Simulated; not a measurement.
A series of calculations on BSi₃NH₈S

Part 1: Relaxation

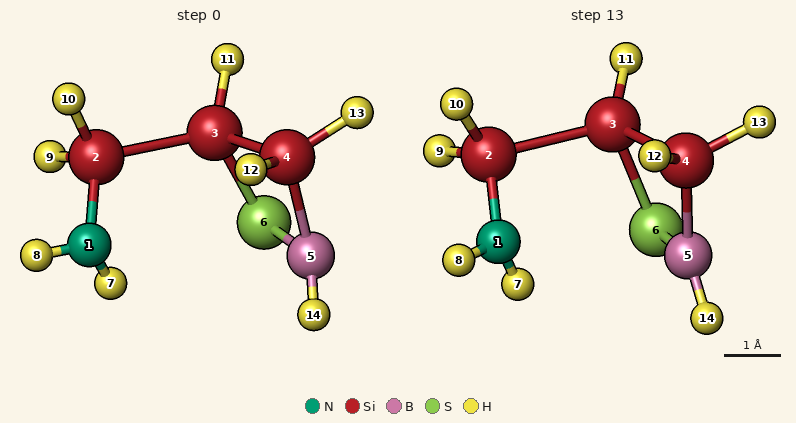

The structure of BSi$_{3}$NH$_{8}$S before (left) and after (right) a relaxation, at one scale.

A ball-and-stick model, seen from a free direction.

The run was meant to prepare an end point of a later path (torsion) calculation, from a guessed geometry; whether the relaxed structure still is that end point isn't judged here.

Level of theory: RKS B3LYP-D4/def2-SVP.

The input:
```yaml
crystal:
  periodic: [false, false, false]
  atoms:
    - { symbol: "N", position_ang: [0.671, -1.9657, -0.6943] }
    - { symbol: Si, position_ang: [1.2705, -1.0692, 0.7232] }
    - { symbol: Si, position_ang: [0.0279, 0.7692, 1.0908] }
    - { symbol: Si, position_ang: [-0.3071, 1.8166, -0.7235] }
    - { symbol: B, position_ang: [-2.1571, 0.9414, -0.7944] }
    - { symbol: S, position_ang: [-2.0141, 0.3461, 1.0578] }
    - { symbol: H, position_ang: [-0.3314, -2.1918, -0.4692] }
    - { symbol: H, position_ang: [1.2065, -2.7892, -0.808] }
    - { symbol: H, position_ang: [1.211, -1.9318, 1.9403] }
    - { symbol: H, position_ang: [2.673, -0.6818, 0.4945] }
    - { symbol: H, position_ang: [0.4546, 1.6213, 2.2527] }
    - { symbol: H, position_ang: [0.5038, 1.3873, -1.8122] }
    - { symbol: H, position_ang: [-0.5345, 3.2858, -0.5402] }
    - { symbol: H, position_ang: [-2.687, 0.4326, -1.6886] }
basis:
  gaussian: { orbitals: def2-SVP }
hamiltonian:
  xc: b3lyp
  dispersion: d4
relax:
  f_tol: 0.015
  max_steps: 40
```

Launched with:
```bash
dft run input.yaml --threads 2 --pin off --max-ram 3072MiB --backend cpu --events-out ev --progress --plain --runs-dir out
```

**Summarise the run.**

The energy falls by 1.550 eV in 12 accepted moves (13 points after the start). The largest force component goes from 3 to 0.0079 eV/Å. The line search rejected the trial step at point 7 of the run, counted from 0. The largest move after the best rigid fit is that of H8, 0.51 Å. By element the largest moves are H 0.51 Å, B 0.37 Å, N 0.29 Å, Si 0.20 Å, S 0.18 Å. Near-neighbour distances that change, for instance: Si3–Si4 2.122 → 2.353 Å, Si3–S6 2.086 → 2.239 Å, B5–S6 1.951 → 1.804 Å, Si2–Si3 2.249 → 2.346 Å. Bond angles that change, for instance: Si4–B5–S6 91.8° → 105.4°, Si2–N1–H7 105.0° → 118.3°, B5–Si4–H12 111.1° → 123.4°. The run took 99 s on 2 threads of Arm Neoverse V1, on a shared host, peak memory 0.39 GiB.

Part 2: Relaxation

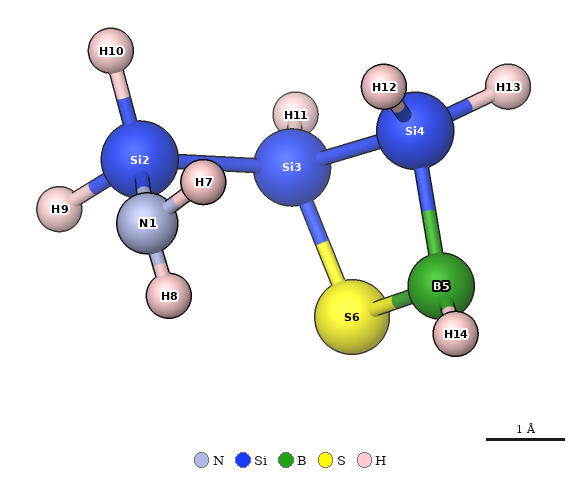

BSi3NH8S, before the relaxation. A ball-and-stick model, seen from a free direction.

The run was meant to prepare an end point of a later path (torsion) calculation, from a guessed geometry; whether the relaxed structure still is that end point isn't judged here.

The calculation used RKS B3LYP-D4/def2-SVP.

Input
```yaml
crystal:
  periodic: [false, false, false]
  atoms:
    - { symbol: "N", position_ang: [0.671, -1.9657, -0.6943] }
    - { symbol: Si, position_ang: [1.2705, -1.0692, 0.7232] }
    - { symbol: Si, position_ang: [1.18869, -2.34825, 2.57151] }
    - { symbol: Si, position_ang: [-0.6763, -3.35123, 2.70105] }
    - { symbol: B, position_ang: [0.25573, -5.01334, 1.95123] }
    - { symbol: S, position_ang: [2.01913, -4.234, 2.24872] }
    - { symbol: H, position_ang: [-0.3314, -2.1918, -0.4692] }
    - { symbol: H, position_ang: [1.2065, -2.7892, -0.808] }
    - { symbol: H, position_ang: [2.68502, -0.6453, 0.50324] }
    - { symbol: H, position_ang: [0.44744, 0.1366, 0.91815] }
    - { symbol: H, position_ang: [1.65043, -1.68851, 3.84024] }
    - { symbol: H, position_ang: [-1.66917, -2.87158, 1.80034] }
    - { symbol: H, position_ang: [-1.08694, -3.68532, 4.10234] }
    - { symbol: H, position_ang: [-0.09706, -5.72881, 1.11284] }
basis:
  gaussian: { orbitals: def2-SVP }
hamiltonian:
  xc: b3lyp
  dispersion: d4
relax:
  f_tol: 0.015
  max_steps: 40
```

Launched with:
```bash
dft run input.yaml --threads 2 --pin off --max-ram 3072MiB --backend cpu --events-out ev --progress --plain --runs-dir out
```

Q: What does the optimiser find from here?

A: After 14 accepted moves (15 points after the start) the energy has fallen by 34.7 kcal/mol. The largest force component goes from 3.5 to 0.013 eV/Å. The line search rejected the trial step at point 7 of the run, counted from 0. H12 moves most after the best rigid fit: 0.39 Å. By element the largest moves are H 0.39 Å, B 0.32 Å, N 0.22 Å, Si 0.22 Å, S 0.05 Å. Among the contacts that change: Si3–Si4 2.122 → 2.355 Å, Si3–S6 2.086 → 2.239 Å, B5–S6 1.951 → 1.801 Å, Si2–Si3 2.249 → 2.357 Å. Bond angles that change, for instance: Si2–N1–H7 105.0° → 121.7°, Si4–B5–S6 91.8° → 105.1°, Si2–N1–H8 109.2° → 121.7°.

History of the run:

| step | E − E(0), kcal/mol | largest force component, eV/Å | note |
| --- | --- | --- | --- |
| 0 | 0.00 | 3.5232 |  |
| 1 | -26.05 | 1.3849 |  |
| 2 | -32.60 | 0.7764 |  |
| 3 | -33.98 | 0.3546 |  |
| 4 | -34.27 | 0.3073 |  |
| 5 | -34.48 | 0.1280 |  |
| 6 | -34.58 | 0.2043 |  |
| 7 | -33.84 | 0.3951 | rejected |
| 8 | -34.68 | 0.0526 |  |
| 9 | -34.70 | 0.1818 |  |
| 10 | -34.71 | 0.1224 |  |
| 11 | -34.72 | 0.0741 |  |
| 12 | -34.74 | 0.0673 |  |
| 13 | -34.74 | 0.0335 |  |
| 14 | -34.75 | 0.0258 |  |
| 15 | -34.75 | 0.0127 |  |

Final geometry:

```xyz
14

N     0.6096   -2.0458   -0.4986
Si    1.3608   -1.0621    0.7216
Si    1.1855   -2.2360    2.7575
Si   -0.8405   -3.4339    2.6729
B     0.3963   -4.7756    1.7985
S     2.0588   -4.2267    2.2213
H    -0.3886   -2.0076   -0.6738
H     1.0150   -2.9258   -0.7987
H     2.7847   -0.7988    0.3595
H     0.6072    0.2249    0.7896
H     1.7961   -1.6590    3.9948
H    -2.0213   -2.8379    1.9747
H    -1.2703   -3.8837    4.0327
H     0.2404   -5.7776    1.1493
```

After the run, drawn alike:

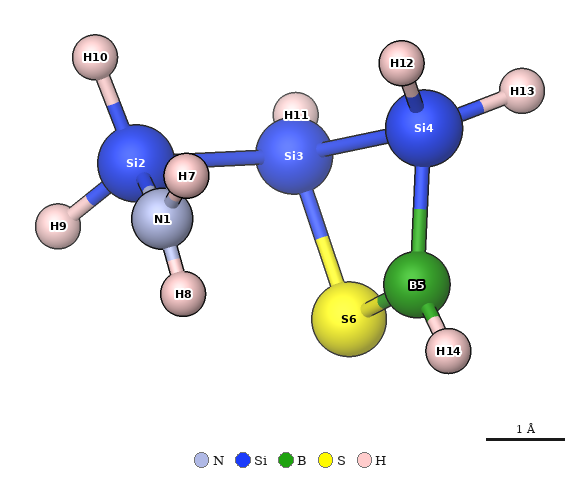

Part 3: Path

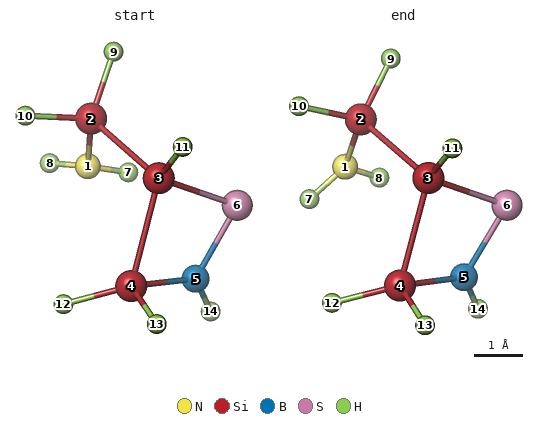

The two relaxed end points of a path for BSi$_{3}$NH$_{8}$S. Style: ball-and-stick. Shown from a free direction.

Level of theory: RKS B3LYP-D4/def2-SVP.

The input:
```yaml
crystal:
  periodic: [false, false, false]
  atoms:
    - { symbol: "N", position_ang: [0.496734, -1.809504, -0.522242] }
    - { symbol: Si, position_ang: [1.300081, -1.145728, 0.878496] }
    - { symbol: Si, position_ang: [0.111796, 0.852907, 1.193272] }
    - { symbol: Si, position_ang: [-0.269379, 1.824209, -0.916185] }
    - { symbol: B, position_ang: [-1.915833, 0.658565, -0.766072] }
    - { symbol: S, position_ang: [-2.016458, 0.193879, 0.97382] }
    - { symbol: H, position_ang: [-0.477661, -2.086066, -0.433279] }
    - { symbol: H, position_ang: [0.995649, -2.458067, -1.124787] }
    - { symbol: H, position_ang: [1.322423, -2.009532, 2.104762] }
    - { symbol: H, position_ang: [2.716773, -0.883208, 0.486418] }
    - { symbol: H, position_ang: [0.351146, 1.598269, 2.466227] }
    - { symbol: H, position_ang: [0.750694, 1.67069, -1.99518] }
    - { symbol: H, position_ang: [-0.611788, 3.275038, -0.783656] }
    - { symbol: H, position_ang: [-2.767078, 0.289349, -1.532694] }
basis:
  gaussian: { orbitals: def2-SVP }
hamiltonian:
  xc: b3lyp
  dispersion: d4
neb:
  order_check: false
  images: 5
  f_tol: 0.03
  max_iterations: 39
  initial_path: idpp
  final_atoms:
    - { symbol: "N", position_ang: [0.64860182, -1.88295483, -0.54035434] }
    - { symbol: Si, position_ang: [1.27428746, -1.17105633, 0.91648329] }
    - { symbol: Si, position_ang: [0.14300717, 0.87303783, 1.22567263] }
    - { symbol: Si, position_ang: [-0.3062782, 1.72667525, -0.92290215] }
    - { symbol: B, position_ang: [-1.94625825, 0.57217358, -0.65494226] }
    - { symbol: S, position_ang: [-2.00095149, 0.23767778, 1.11399844] }
    - { symbol: H, position_ang: [1.02465758, -1.64777785, -1.45244802] }
    - { symbol: H, position_ang: [-0.30302261, -2.22905852, -0.59903018] }
    - { symbol: H, position_ang: [1.06252448, -2.09641662, 2.06837916] }
    - { symbol: H, position_ang: [2.73494239, -0.9386754, 0.7130577] }
    - { symbol: H, position_ang: [0.43189799, 1.69789508, 2.43922472] }
    - { symbol: H, position_ang: [0.67763712, 1.50174713, -2.02668033] }
    - { symbol: H, position_ang: [-0.64270688, 3.18297903, -0.87636034] }
    - { symbol: H, position_ang: [-2.81123958, 0.1445549, -1.37519833] }
```

Command:
```bash
dft run input.yaml --threads 2 --pin off --max-ram 3072MiB --backend cpu --events-out ev --progress --plain --runs-dir out
```

Q: Predict the minimum-energy path and its barrier.

A: Forward barrier 9.2 kJ/mol, backward barrier 6.2 kJ/mol, with image 3 at the top; the reaction energy is +3.1 kJ/mol. The motion is a rotation about the N1–Si2 bond by about 145°. No bond forms or breaks between the ends. Among the angles between lasting bonds that change up to the highest image: Si2–Si3–Si4 108.3° → 116.6°, N1–Si2–H10 107.0° → 114.6°. The band converged in 17 iterations. The largest component of the band force went from 1.2 to 0.03 eV/Å. The climbing image converged on the top of the path. Its vibrational analysis gives one imaginary mode (260i cm⁻¹), as a transition state must have.

Energies of the converged images:

```json
{"image": "0", "path (Å)": "0.00", "E (kJ/mol)": "0.0"}
{"image": "1", "path (Å)": "0.62", "E (kJ/mol)": "0.9"}
{"image": "2", "path (Å)": "1.24", "E (kJ/mol)": "3.6"}
{"image": "3", "path (Å)": "1.86", "E (kJ/mol)": "9.2"}
{"image": "4", "path (Å)": "2.77", "E (kJ/mol)": "6.3"}
{"image": "5", "path (Å)": "3.66", "E (kJ/mol)": "5.1"}
{"image": "6", "path (Å)": "4.56", "E (kJ/mol)": "3.1"}
```

The geometry at the top of the path:

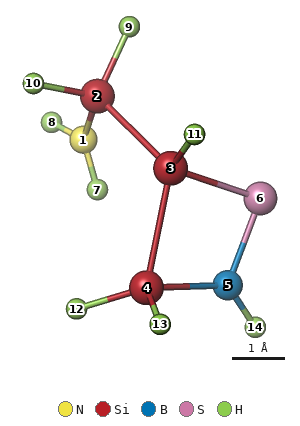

The run took 8.9 min on 2 threads of Arm Neoverse V1 (shared host), peak memory 0.4 GiB.
